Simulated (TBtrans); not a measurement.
# Eigenchannels: In chain with one H atom in line

The transmission of an In chain with one H atom in line is taken apart here into eigenchannels, independent ways through the junction (PBE in SIESTA and TBtrans, SZP basis). They are numbered by size at each energy, so that one number can stand for different waves at different energies. The atoms stand where they were built, without relaxation. Spin–orbit coupling is left out. Both spins are treated alike.

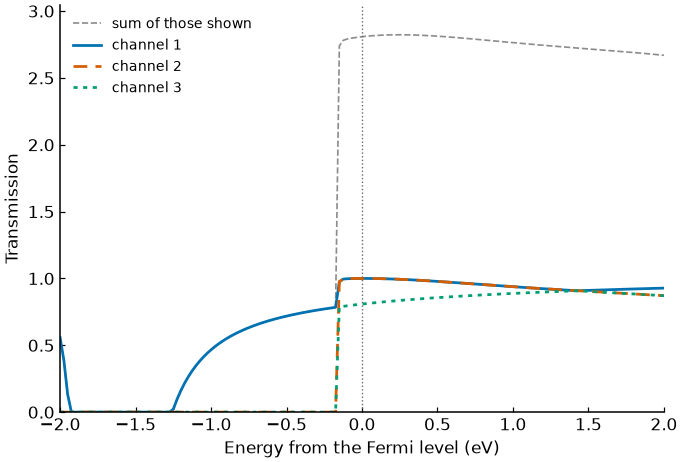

At the Fermi level channel 1, channel 2 and channel 3 pass 1.00, 1.00 and 0.81 of an electron wave for each spin. In this window channel 2 passes more than a tenth only from −0.15 eV on. The leads are straight, evenly spaced chains, which a free chain of such atoms needn't be.

Values given without a source come from calculations.

Cost of the run (TBtrans, transmission, PBE, In10H, 11 atoms, k-mesh 1×1×2, basis SZP, transverse mesh 1×1): 2.1 s of wall time on 2 MPI ranks of Arm Neoverse N1, shared host. The earlier runs whose files it reads are not counted.
